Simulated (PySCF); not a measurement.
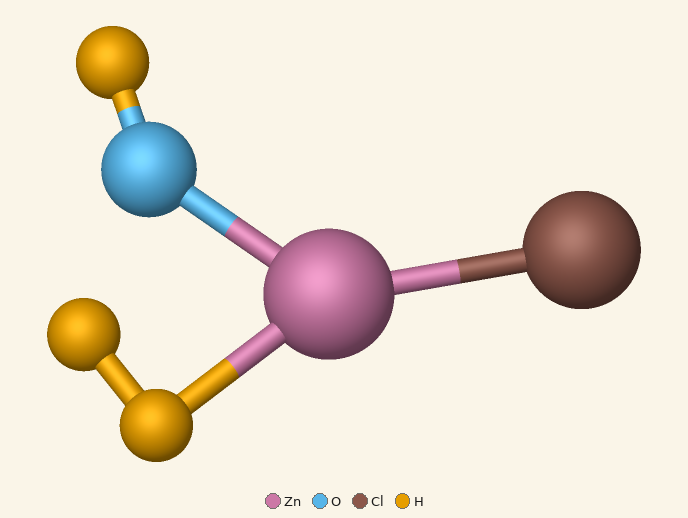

Simulated data, not a measurement (program: PySCF).

Every bond is drawn as one stick, whatever its order.

Geometry: start.

Identify the structure.

It has 6 atoms: 1 chlorine, 3 hydrogen, 1 oxygen and 1 zinc (ClH₃OZn). All atoms lie on one plane. Coordination, clear cases only: 1 O bent.

The PBE0-D4/def2-SVP run behind this (6 atoms in its input) needed 38 s (wall time) on 4 threads of Arm Neoverse V1. The host was shared with other jobs.
